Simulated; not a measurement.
# honeycomb BeS monolayer: electron bands in an electric field

Honeycomb BeS monolayer, a = 3.440 Å in the plane. Computed with PBE (a plane-wave cutoff of 420 eV and 18 × 18 × 1 k-points). The field stands at right angles to the layer. Each panel has its zero at its own valence-band top.

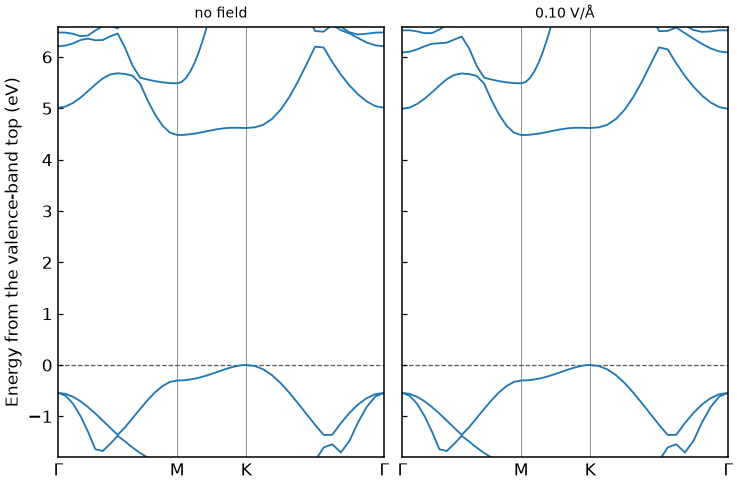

```
   field  gap on the path (eV)  smallest vertical gap (eV)  valence top  conduction bottom
no field                  4.48                        4.62            K                  M
0.10 V/Å                  4.48                        4.62            K                  M
```

The gap on this path changes by less than 0.01 eV. Gaps from PBE tend to fall short of measured ones, often by a third or more.

What the underlying runs cost (PBE-D3(BJ), BeS, 2 atoms, k-mesh 18×18×1, cutoff 420 eV), all on 2 threads of Arm Neoverse V1, shared host:

| run | wall time |
| --- | --- |
| SCF, bands and DOS | 5.8 s |
| SCF and bands | 5.8 s |
